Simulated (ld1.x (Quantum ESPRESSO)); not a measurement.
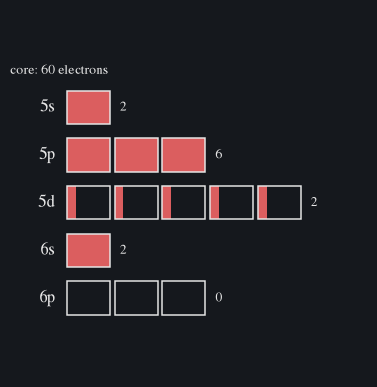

Fig. 1: The valence shells of the reference configuration: a box for each of the 2l + 1 orbitals, shaded by the share of the shell that is filled, with the electron count at the right.

# Pseudopotential generation: Hf (part 1 of 2)

Hafnium (Hf, Z = 72), core [Kr] 4d10 4f14, reference valence 5s2 5p6 5d2 6s2 6p0, valence charge 12. Computed at this level: TM potential, PW91, scalar-relativistic, made with ld1.x (Quantum ESPRESSO) 7.5.

### Input file
```
 &input
   title='Hf', zed=72., rel=1, dft='PW91', iswitch=3,
   config='[Xe] 4f14 5d2 6s2 6p0',
   nld=3, rlderiv=3.35, eminld=-7.0, emaxld=5.0, deld=0.02
 /
 &inputp
   pseudotype=2, tm=.true., lloc=0,
   nlcc=.true., new_core_ps=.true., rcore=1.20,
   file_pseudopw='Hf.UPF', file_wfcaegen='ae.wfc', file_wfcncgen='nc.wfc', file_beta='beta', file_chi='chi'
 /
3
5P  2  1   6.00   0.00  1.35  1.35  0.0
5D  3  2   2.00   0.00  3.10  3.10  0.0
5S  1  0   2.00   0.00  1.55  1.55  0.0
 &test
   configts(1)='5s2 5p6 5d2 6s2 6p0'
 /
```

### Input of the test run
```
 &input
   title='Hf', zed=72., rel=1, dft='PW91', iswitch=2,
   config='[Xe] 4f14 5d2 6s2 6p0'
 /
 &test
   file_pseudo='Hf.UPF', nconf=8,
   configts(1)='5s2 5p6 5d2 6s2 6p0',
   configts(2)='5s2 5p6 5d2 6s1 6p0',
   configts(3)='5s2 5p6 5d2 6s0 6p0',
   configts(4)='5s2 5p6 5d1 6s0 6p0',
   configts(5)='5s2 5p5 5d2 6s2 6p0',
   configts(6)='5s2 5p6 5d1 6s2 6p1',
   configts(7)='5s2 5p6 5d2.5 6s1.5 6p0',
   configts(8)='5s2 5p6 5d2 6s1.5 6p0'
 /
```

Launched with:
```bash
ld1.x < Hf.in > Hf.out
```

### Log
```
     Program LD1 v.7.5
     --------------------------- All-electron run ----------------------------

     Hf
     scalar relativistic calculation

     atomic number is 72.00
     dft =PW91   lsd =0 sic =0 latt =0  beta=0.20 tr2=1.0E-14
     Exchange-correlation= PW91
                           (   1   4   2   2   0   0   0)
     mesh =1271 r(mesh) =  99.31870 a.u. xmin = -7.00 dx = 0.01250
     1 Ry =  13.60569312 eV, c = 137.03599908

     n l     nl                  e(Ry)          e(Ha)          e(eV)
     1 0     1S 1( 2.00)     -4799.0273     -2399.5137    -65294.0933
     2 0     2S 1( 2.00)      -820.7257      -410.3628    -11166.5415
     2 1     2P 1( 6.00)      -720.6241      -360.3121     -9804.5904
     3 0     3S 1( 2.00)      -187.0018       -93.5009     -2544.2885
     3 1     3P 1( 6.00)      -157.1023       -78.5511     -2137.4854
     4 0     4S 1( 2.00)       -37.6708       -18.8354      -512.5376
     4 1     4P 1( 6.00)       -27.8629       -13.9315      -379.0946
     3 2     3D 1(10.00)      -121.7243       -60.8621     -1656.1429
     5 0     5S 1( 2.00)        -4.9296        -2.4648       -67.0706
     5 1     5P 1( 6.00)        -2.6180        -1.3090       -35.6199
     4 2     4D 1(10.00)       -15.1927        -7.5964      -206.7073
     4 3     4F 1(14.00)        -1.2412        -0.6206       -16.8873
     5 2     5D 1( 2.00)        -0.2014        -0.1007        -2.7408
     6 0     6S 1( 2.00)        -0.3789        -0.1894        -5.1547
     6 1     6P 1( 0.00)        -0.1055        -0.0528        -1.4359

     final scf error:  2.6E-15 reached in  38 iterations

     Etot =  -30159.573745 Ry,  -15079.786873 Ha, -410341.905097 eV

     Ekin =   33049.919890 Ry,   16524.959945 Ha,  449667.067763 eV
     Encl =  -74404.896134 Ry,  -37202.448067 Ha,-1012330.183645 eV
     Eh   =   11813.703471 Ry,    5906.851735 Ha,  160733.624071 eV
     Exc  =    -618.300972 Ry,    -309.150486 Ha,   -8412.413285 eV

     normalization and overlap integrals

     s(1S/1S) =  1.000000  <r> =   0.0190  <r2> =    0.0005  r(max) =   0.0120
     s(2S/2S) =  1.000000  <r> =   0.0804  <r2> =    0.0076  r(max) =   0.0679
     s(2P/2P) =  1.000000  <r> =   0.0717  <r2> =    0.0063  r(max) =   0.0556
     s(3S/3S) =  1.000000  <r> =   0.2086  <r2> =    0.0498  r(max) =   0.1917
     s(3P/3P) =  1.000000  <r> =   0.2085  <r2> =    0.0504  r(max) =   0.1893
     s(4S/4S) =  1.000000  <r> =   0.4682  <r2> =    0.2475  r(max) =   0.4375
     s(4P/4P) =  1.000000  <r> =   0.4976  <r2> =    0.2818  r(max) =   0.4599
     s(3D/3D) =  1.000000  <r> =   0.1890  <r2> =    0.0419  r(max) =   0.1550
     s(5S/5S) =  1.000000  <r> =   1.1347  <r2> =    1.4492  r(max) =   1.0109
     s(5P/5P) =  1.000000  <r> =   1.3424  <r2> =    2.0512  r(max) =   1.1599
     s(4D/4D) =  1.000000  <r> =   0.5351  <r2> =    0.3323  r(max) =   0.4716
     s(4F/4F) =  1.000000  <r> =   0.6772  <r2> =    0.5953  r(max) =   0.4542
     s(5D/5D) =  1.000000  <r> =   2.5104  <r2> =    7.9334  r(max) =   1.6876
     s(6S/6S) =  1.000000  <r> =   3.4430  <r2> =   13.5433  r(max) =   2.8888
     s(6P/6P) =  1.000000  <r> =   5.1656  <r2> =   31.1199  r(max) =   4.0484

     ------------------------ End of All-electron run ------------------------

     --------------------- Generating NC pseudopotential ---------------------

      Generating local pot.: lloc=0, matching radius rcloc =   1.5500

      Computing core charge for nlcc:

       r > 1.20 : true rho core
      Core charge pseudized with two Bessel functions
      Integrated core pseudo-charge :  14.25

      Wfc   5P  rcut= 1.348  Using Troullier-Martins method

      Wfc   5D  rcut= 3.075  Using Troullier-Martins method

     ------------------- End of pseudopotential generation -------------------

     --------------------------- All-electron run ----------------------------

     Hf
     scalar relativistic calculation

     atomic number is 72.00
     dft =PW91   lsd =0 sic =0 latt =0  beta=0.20 tr2=1.0E-14
     Exchange-correlation= PW91
                           (   1   4   2   2   0   0   0)
     mesh =1271 r(mesh) =  99.31870 a.u. xmin = -7.00 dx = 0.01250
     1 Ry =  13.60569312 eV, c = 137.03599908

     n l     nl                  e(Ry)          e(Ha)          e(eV)
     1 0     1S 1( 2.00)     -4799.0273     -2399.5137    -65294.0933
     2 0     2S 1( 2.00)      -820.7257      -410.3628    -11166.5415
     2 1     2P 1( 6.00)      -720.6241      -360.3121     -9804.5904
     3 0     3S 1( 2.00)      -187.0018       -93.5009     -2544.2885
     3 1     3P 1( 6.00)      -157.1023       -78.5511     -2137.4854
     4 0     4S 1( 2.00)       -37.6708       -18.8354      -512.5376
     4 1     4P 1( 6.00)       -27.8629       -13.9315      -379.0946
     3 2     3D 1(10.00)      -121.7243       -60.8621     -1656.1429
     5 0     5S 1( 2.00)        -4.9296        -2.4648       -67.0706
     5 1     5P 1( 6.00)        -2.6180        -1.3090       -35.6199
     4 2     4D 1(10.00)       -15.1927        -7.5964      -206.7073
     4 3     4F 1(14.00)        -1.2412        -0.6206       -16.8873
     5 2     5D 1( 2.00)        -0.2014        -0.1007        -2.7408
     6 0     6S 1( 2.00)        -0.3789        -0.1894        -5.1547
     6 1     6P 1( 0.00)        -0.1055        -0.0528        -1.4359

     final scf error:  2.6E-15 reached in  38 iterations

     Etot =  -30159.573745 Ry,  -15079.786873 Ha, -410341.905097 eV

     Ekin =   33049.919890 Ry,   16524.959945 Ha,  449667.067763 eV
     Encl =  -74404.896134 Ry,  -37202.448067 Ha,-1012330.183645 eV
     Eh   =   11813.703471 Ry,    5906.851735 Ha,  160733.624071 eV
     Exc  =    -618.300972 Ry,    -309.150486 Ha,   -8412.413285 eV

     normalization and overlap integrals

     s(1S/1S) =  1.000000  <r> =   0.0190  <r2> =    0.0005  r(max) =   0.0120
     s(2S/2S) =  1.000000  <r> =   0.0804  <r2> =    0.0076  r(max) =   0.0679
     s(2P/2P) =  1.000000  <r> =   0.0717  <r2> =    0.0063  r(max) =   0.0556
     s(3S/3S) =  1.000000  <r> =   0.2086  <r2> =    0.0498  r(max) =   0.1917
     s(3P/3P) =  1.000000  <r> =   0.2085  <r2> =    0.0504  r(max) =   0.1893
     s(4S/4S) =  1.000000  <r> =   0.4682  <r2> =    0.2475  r(max) =   0.4375
     s(4P/4P) =  1.000000  <r> =   0.4976  <r2> =    0.2818  r(max) =   0.4599
     s(3D/3D) =  1.000000  <r> =   0.1890  <r2> =    0.0419  r(max) =   0.1550
     s(5S/5S) =  1.000000  <r> =   1.1347  <r2> =    1.4492  r(max) =   1.0109
     s(5P/5P) =  1.000000  <r> =   1.3424  <r2> =    2.0512  r(max) =   1.1599
     s(4D/4D) =  1.000000  <r> =   0.5351  <r2> =    0.3323  r(max) =   0.4716
     s(4F/4F) =  1.000000  <r> =   0.6772  <r2> =    0.5953  r(max) =   0.4542
     s(5D/5D) =  1.000000  <r> =   2.5104  <r2> =    7.9334  r(max) =   1.6876
     s(6S/6S) =  1.000000  <r> =   3.4430  <r2> =   13.5433  r(max) =   2.8888
     s(6P/6P) =  1.000000  <r> =   5.1656  <r2> =   31.1199  r(max) =   4.0484

     ------------------------ End of All-electron run ------------------------

     Computing logarithmic derivative in   3.33544
     Computing logarithmic derivative in   3.33544
     Computing the partial wave expansion
       no projector for channel:   0
     R is outside the sphere for l=    1 j= 0.00
     R is outside the sphere for l=    2 j= 0.00

     ---------------------- Testing the pseudopotential ----------------------

     Hf
     scalar relativistic calculation

     atomic number is 72.00   valence charge is 12.00
     dft =PW91   lsd =0 sic =0 latt =0  beta=0.20 tr2=1.0E-14
     mesh =1271 r(mesh) =  99.31870 xmin = -7.00 dx = 0.01250

     n l     nl             e AE (Ry)        e PS (Ry)    De AE-PS (Ry)
     1 0     5S   1( 2.00)       -4.92960       -4.92961        0.00001
     2 1     5P   1( 6.00)       -2.61801       -2.61805        0.00003
     3 2     5D   1( 2.00)       -0.20144       -0.20144        0.00000
     2 0     6S   1( 2.00)       -0.37887       -0.41643        0.03757  !
     3 1     6P   1( 0.00)       -0.10554       -0.10662        0.00108

     eps = 3.1E-15  iter = 20

     Etot =  -30159.573745 Ry,  -15079.786873 Ha, -410341.905097 eV
     Etotps =  -126.795018 Ry,     -63.397509 Ha,   -1725.134105 eV

     Ekin =      28.904669 Ry,      14.452334 Ha,     393.268051 eV
     Encl =    -190.367765 Ry,     -95.183883 Ha,   -2590.085397 eV
     Ehrt =      75.569686 Ry,      37.784843 Ha,    1028.177951 eV
     Ecxc =     -42.904943 Ry,     -21.452472 Ha,    -583.751495 eV
     (Ecc =     -26.468473 Ry,     -13.234236 Ha,    -360.121915 eV)
     Epseu=       2.003337 Ry,       1.001668 Ha,      27.256785 eV

     ---------------------- End of pseudopotential test ----------------------
```

### Output of the test run (extracts)
```
     ---------------------- Testing the pseudopotential ----------------------

     Hf
     scalar relativistic calculation

     atomic number is 72.00   valence charge is 12.00
     dft =PW91   lsd =0 sic =0 latt =0  beta=0.20 tr2=1.0E-14
     mesh =1271 r(mesh) =  99.31870 xmin = -7.00 dx = 0.01250

     n l     nl             e AE (Ry)        e PS (Ry)    De AE-PS (Ry)
     1 0     5S   1( 2.00)       -4.92960       -4.92961        0.00001
     2 1     5P   1( 6.00)       -2.61801       -2.61805        0.00003
     3 2     5D   1( 2.00)       -0.20144       -0.20144        0.00000
     2 0     6S   1( 2.00)       -0.37887       -0.41643        0.03757  !
     3 1     6P   1( 0.00)       -0.10554       -0.10662        0.00108

     eps = 5.1E-15  iter = 18

     Etot =  -30159.573745 Ry,  -15079.786873 Ha, -410341.905100 eV
     Etotps =  -126.795020 Ry,     -63.397510 Ha,   -1725.134133 eV

     Ekin =      28.904666 Ry,      14.452333 Ha,     393.268022 eV
     Encl =    -190.367766 Ry,     -95.183883 Ha,   -2590.085406 eV
     Ehrt =      75.569686 Ry,      37.784843 Ha,    1028.177960 eV
     Ecxc =     -42.904943 Ry,     -21.452472 Ha,    -583.751494 eV
     (Ecc =     -26.468473 Ry,     -13.234236 Ha,    -360.121915 eV)
     Epseu=       2.003337 Ry,       1.001668 Ha,      27.256785 eV

     ---------------------- End of pseudopotential test ----------------------

     ---------------------- Testing the pseudopotential ----------------------

     Hf
     scalar relativistic calculation

     atomic number is 72.00   valence charge is 12.00
     dft =PW91   lsd =0 sic =0 latt =0  beta=0.20 tr2=1.0E-14
     mesh =1271 r(mesh) =  99.31870 xmin = -7.00 dx = 0.01250

     n l     nl             e AE (Ry)        e PS (Ry)    De AE-PS (Ry)
     1 0     5S   1( 2.00)       -5.44028       -5.48291        0.04262  !
     2 1     5P   1( 6.00)       -3.12950       -3.16690        0.03740  !
     3 2     5D   1( 2.00)       -0.68162       -0.71246        0.03085  !
     2 0     6S   1( 1.00)       -0.81093       -0.88946        0.07854  !
     3 1     6P   1( 0.00)       -0.47075       -0.50101        0.03025  !

     eps = 9.0E-15  iter = 20

     Etot =  -30158.983472 Ry,  -15079.491736 Ha, -410333.874022 eV
     Etotps =  -126.147855 Ry,     -63.073928 Ha,   -1716.329008 eV
     dEtot_ae =       0.590273 Ry
     dEtot_ps =       0.647165 Ry,   Delta E=      -0.056891 Ry

     Ekin =      28.839291 Ry,      14.419646 Ha,     392.378545 eV
     Encl =    -183.984037 Ry,     -91.992019 Ha,   -2503.230349 eV
     Ehrt =      69.378982 Ry,      34.689491 Ha,     943.949141 eV
     Ecxc =     -42.434568 Ry,     -21.217284 Ha,    -577.351717 eV
     (Ecc =     -26.468473 Ry,     -13.234236 Ha,    -360.121915 eV)
     Epseu=       2.052477 Ry,       1.026238 Ha,      27.925372 eV

     ---------------------- End of pseudopotential test ----------------------

     ---------------------- Testing the pseudopotential ----------------------

     Hf
     scalar relativistic calculation

     atomic number is 72.00   valence charge is 12.00
     dft =PW91   lsd =0 sic =0 latt =0  beta=0.20 tr2=1.0E-14
     mesh =1271 r(mesh) =  99.31870 xmin = -7.00 dx = 0.01250

     n l     nl             e AE (Ry)        e PS (Ry)    De AE-PS (Ry)
     1 0     5S   1( 2.00)       -6.03930       -6.13527        0.09597  !
     2 1     5P   1( 6.00)       -3.72645       -3.80965        0.08320  !
     3 2     5D   1( 2.00)       -1.23210       -1.30188        0.06978  !
     2 0     6S   1( 0.00)       -1.28854       -1.42156        0.13302  !
     3 1     6P   1( 0.00)       -0.88827       -0.95881        0.07054  !

     eps = 4.8E-15  iter = 24

     Etot =  -30157.938154 Ry,  -15078.969077 Ha, -410319.651750 eV
     Etotps =  -124.996563 Ry,     -62.498282 Ha,   -1700.664880 eV
     dEtot_ae =       1.635591 Ry
     dEtot_ps =       1.798457 Ry,   Delta E=      -0.162866 Ry

     Ekin =      28.525523 Ry,      14.262761 Ha,     388.109509 eV
     Encl =    -176.461446 Ry,     -88.230723 Ha,   -2400.880288 eV
     Ehrt =      62.710820 Ry,      31.355410 Ha,     853.224173 eV
     Ecxc =     -41.879186 Ry,     -20.939593 Ha,    -569.795358 eV
     (Ecc =     -26.468473 Ry,     -13.234236 Ha,    -360.121915 eV)
     Epseu=       2.107727 Ry,       1.053863 Ha,      28.677084 eV

     ---------------------- End of pseudopotential test ----------------------

     ---------------------- Testing the pseudopotential ----------------------

     Hf
     scalar relativistic calculation

     atomic number is 72.00   valence charge is 12.00
     dft =PW91   lsd =0 sic =0 latt =0  beta=0.20 tr2=1.0E-14
     mesh =1271 r(mesh) =  99.31870 xmin = -7.00 dx = 0.01250

     n l     nl             e AE (Ry)        e PS (Ry)    De AE-PS (Ry)
     1 0     5S   1( 2.00)       -6.93642       -7.04440        0.10798  !
     2 1     5P   1( 6.00)       -4.60154       -4.69660        0.09506  !
     3 2     5D   1( 1.00)       -1.99996       -2.07747        0.07751  !
     2 0     6S   1( 0.00)       -1.91700       -2.08200        0.16500  !
     3 1     6P   1( 0.00)       -1.43430       -1.52081        0.08652  !

     eps = 8.4E-15  iter = 14

     Etot =  -30156.331250 Ry,  -15078.165625 Ha, -410297.788707 eV
     Etotps =  -123.314836 Ry,     -61.657418 Ha,   -1677.783821 eV
     dEtot_ae =       3.242495 Ry
     dEtot_ps =       3.480184 Ry,   Delta E=      -0.237689 Ry

     Ekin =      26.666198 Ry,      13.333099 Ha,     362.812110 eV
     Encl =    -165.125400 Ry,     -82.562700 Ha,   -2246.645520 eV
     Ehrt =      54.233266 Ry,      27.116633 Ha,     737.881173 eV
     Ecxc =     -41.057394 Ry,     -20.528697 Ha,    -558.614306 eV
     (Ecc =     -26.468473 Ry,     -13.234236 Ha,    -360.121915 eV)
     Epseu=       1.968494 Ry,       0.984247 Ha,      26.782722 eV

     ---------------------- End of pseudopotential test ----------------------

     ---------------------- Testing the pseudopotential ----------------------

     Hf
     scalar relativistic calculation

     atomic number is 72.00   valence charge is 12.00
     dft =PW91   lsd =0 sic =0 latt =0  beta=0.20 tr2=1.0E-14
     mesh =1271 r(mesh) =  99.31870 xmin = -7.00 dx = 0.01250

     n l     nl             e AE (Ry)        e PS (Ry)    De AE-PS (Ry)
     1 0     5S   1( 2.00)       -5.80999       -5.84212        0.03213  !
     2 1     5P   1( 5.00)       -3.45822       -3.48180        0.02358  !
     3 2     5D   1( 2.00)       -0.88073       -0.88678        0.00605  !
     2 0     6S   1( 2.00)       -0.91137       -0.98467        0.07330  !
     3 1     6P   1( 0.00)       -0.52792       -0.54320        0.01528  !

     eps = 2.4E-15  iter = 23

     Etot =  -30156.554245 Ry,  -15078.277123 Ha, -410300.822708 eV
     Etotps =  -123.759991 Ry,     -61.879995 Ha,   -1683.840457 eV
     dEtot_ae =       3.019500 Ry
     dEtot_ps =       3.035029 Ry,   Delta E=      -0.015529 Ry

     Ekin =      28.237004 Ry,      14.118502 Ha,     384.184013 eV
     Encl =    -178.300829 Ry,     -89.150415 Ha,   -2425.906367 eV
     Ehrt =      66.300517 Ry,      33.150258 Ha,     902.064486 eV
     Ecxc =     -41.880474 Ry,     -20.940237 Ha,    -569.812874 eV
     (Ecc =     -26.468473 Ry,     -13.234236 Ha,    -360.121915 eV)
     Epseu=       1.883791 Ry,       0.941896 Ha,      25.630284 eV

     ---------------------- End of pseudopotential test ----------------------

     ---------------------- Testing the pseudopotential ----------------------

     Hf
     scalar relativistic calculation

     atomic number is 72.00   valence charge is 12.00
     dft =PW91   lsd =0 sic =0 latt =0  beta=0.20 tr2=1.0E-14
     mesh =1271 r(mesh) =  99.31870 xmin = -7.00 dx = 0.01250

     n l     nl             e AE (Ry)        e PS (Ry)    De AE-PS (Ry)
     1 0     5S   1( 2.00)       -5.18292       -5.17440       -0.00852  !
     2 1     5P   1( 6.00)       -2.85921       -2.85361       -0.00559  !
     3 2     5D   1( 1.00)       -0.36982       -0.36626       -0.00356
     2 0     6S   1( 2.00)       -0.48576       -0.52945        0.04369  !
     3 1     6P   1( 1.00)       -0.16984       -0.16762       -0.00223

     eps = 9.4E-15  iter = 20

     Etot =  -30159.427430 Ry,  -15079.713715 Ha, -410339.914377 eV
     Etotps =  -126.650043 Ry,     -63.325022 Ha,   -1723.161621 eV
     dEtot_ae =       0.146315 Ry
     dEtot_ps =       0.144977 Ry,   Delta E=       0.001339 Ry

     Ekin =      28.095358 Ry,      14.047679 Ha,     382.256813 eV
     Encl =    -187.072126 Ry,     -93.536063 Ha,   -2545.245934 eV
     Ehrt =      73.073350 Ry,      36.536675 Ha,     994.213580 eV
     Ecxc =     -42.645319 Ry,     -21.322660 Ha,    -580.219127 eV
     (Ecc =     -26.468473 Ry,     -13.234236 Ha,    -360.121915 eV)
     Epseu=       1.898694 Ry,       0.949347 Ha,      25.833047 eV

     ---------------------- End of pseudopotential test ----------------------

     ---------------------- Testing the pseudopotential ----------------------

     Hf
     scalar relativistic calculation

     atomic number is 72.00   valence charge is 12.00
     dft =PW91   lsd =0 sic =0 latt =0  beta=0.20 tr2=1.0E-14
     mesh =1271 r(mesh) =  99.31870 xmin = -7.00 dx = 0.01250

     n l     nl             e AE (Ry)        e PS (Ry)    De AE-PS (Ry)
     1 0     5S   1( 2.00)       -4.87408       -4.88718        0.01310  !
     2 1     5P   1( 6.00)       -2.56679       -2.57693        0.01014  !
     3 2     5D   1( 2.50)       -0.17250       -0.17873        0.00624  !
     2 0     6S   1( 1.50)       -0.36357       -0.40451        0.04094  !
     3 1     6P   1( 0.00)       -0.10008       -0.10362        0.00354

     eps = 6.2E-15  iter = 18

     Etot =  -30159.481643 Ry,  -15079.740822 Ha, -410340.651990 eV
     Etotps =  -126.684749 Ry,     -63.342375 Ha,   -1723.633821 eV
     dEtot_ae =       0.092102 Ry
     dEtot_ps =       0.110271 Ry,   Delta E=      -0.018169 Ry

     Ekin =      29.298646 Ry,      14.649323 Ha,     398.628392 eV
     Encl =    -191.103491 Ry,     -95.551745 Ha,   -2600.095448 eV
     Ehrt =      76.000767 Ry,      38.000383 Ha,    1034.043109 eV
     Ecxc =     -42.940094 Ry,     -21.470047 Ha,    -584.229748 eV
     (Ecc =     -26.468473 Ry,     -13.234236 Ha,    -360.121915 eV)
     Epseu=       2.059423 Ry,       1.029711 Ha,      28.019874 eV

     ---------------------- End of pseudopotential test ----------------------
```

(Continued in part 2.) Outcome of the run: generated; the pseudo-atom misses its reference levels by up to 0.51 eV (6s, which has no pseudo-wave of its own).

Time and hardware: the run behind this took 2.5 s of wall time on one thread (processor not recorded).
